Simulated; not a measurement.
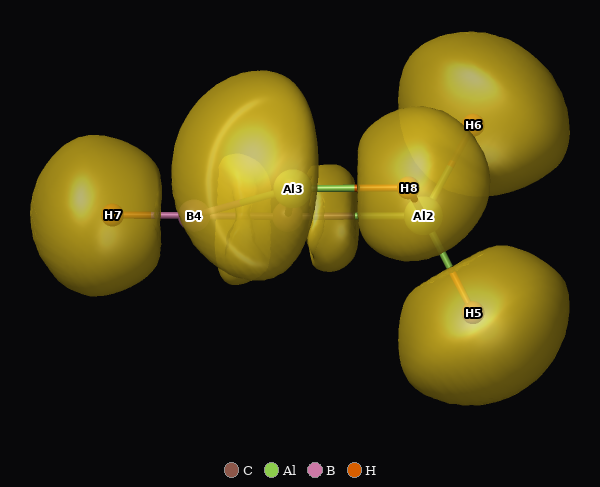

*CH$_{4}$Al$_{2}$B (doublet). Isosurface of the electron localisation function at 0.8 (yellow), seen from one side. Core shells and regions of very low density are left out.*

Geometry: PBE0-D3(BJ)/def2-SVP.

The calculation used isolated molecule in a Gaussian basis; Kohn-Sham density functional theory, functional PBE0.

| atom | x (Å) | y (Å) | z (Å) |
| --- | --- | --- | --- |
| C | -0.9227 | -0.4356 | 0.1971 |
| Al | 0.3437 | -1.3193 | -1.0415 |
| Al | 0.2109 | 1.1165 | 0.0456 |
| B | -1.7415 | 0.2541 | 1.0474 |
| H | 1.4292 | -2.2811 | -0.3925 |
| H | -0.0802 | -1.3913 | -2.5711 |
| H | -2.4585 | 0.8484 | 1.7878 |
| H | 1.2985 | 0.3790 | -1.0094 |

What do the ELF domains correspond to?

The ELF exceeds this value in one region between bonded B–C atoms (shared pairs), four regions around hydrogen nuclei, one lobe of the valence shell of C pointing towards Al (polar bonds) and one lobe on Al, pointing away from the bonds (non-bonding electrons). Profiles from the grid: Al2···H8 (1.95 Å): the ELF climbs to about 1 towards the hydrogen. C–B (1.37 Å): the ELF peaks at about 0.90 between the atoms: localised, covalent bonding.

The run behind this (8 atoms in its input) needed 12 s on 2 threads of Intel Xeon Platinum 8259CL (Skylake/Cascade Lake). The command was `dft run input.yaml --threads 2 --pin off --max-ram 4350MiB --events-out events.jsonl --progress --plain --runs-dir runs`. The host was shared with other jobs. The program was a development build.
